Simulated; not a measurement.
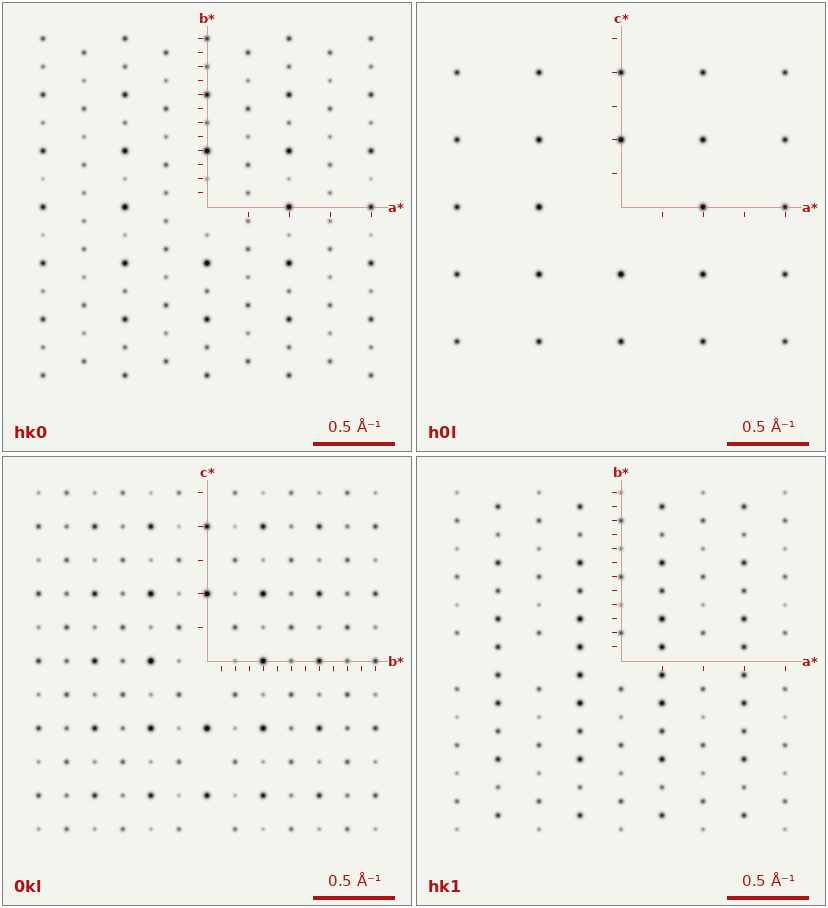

Four undistorted layers of reciprocal space, calculated for a single crystal (X-rays, kinematic |F|², B = 0.5 Å²). Tick marks count the reciprocal lattice steps of the conventional cell along each axis.

**Read the reciprocal cell and give the direct cell.**

a* = 0.256, b* = 0.088, c* = 0.210 Å⁻¹; the cell is orthorhombic with a = 3.91 Å, b = 11.41 Å, c = 4.76 Å.

**List the systematic absences.**

Reflections are present only under these conditions. hkl: h + k = 2n; hk0: h + k = 2n; h0l: h = 2n, l = 2n; 0kl: k = 2n; h00: h = 2n; 0k0: k = 2n; 00l: l = 2n. The lattice is C-centred (C).

**Which space groups fit?**

The intensities have Laue symmetry mmm (the hk0 layer shows 2mm, hk1 shows 2mm). With these conditions the candidates are Cmc2_1 (No. 36), C2cm (No. 40), Cmcm (No. 63) (symbols for these axes; some are non-standard settings). Diffraction geometry alone does not choose among them; the structure has Cmcm. The compound is PaSb. Structure: the end point of a relaxation at fixed volume with DFT PBEsol, scalar-relativistic, plane waves, PAW; the starting structure was generated, so it need not be a known form of this composition.

A run of the PBEsol fixed-volume relaxation behind this (4 atoms in its input) needed 45 s on 4 threads of AMD EPYC 7B13 (Zen 3), with a peak memory of 1 GiB. The command was `dft run input.yaml --threads 4 --pin off --max-ram 4096MiB --backend cpu --events-out ev --progress --plain --runs-dir out`. The host was shared, so the time is rough. The program was a development build.
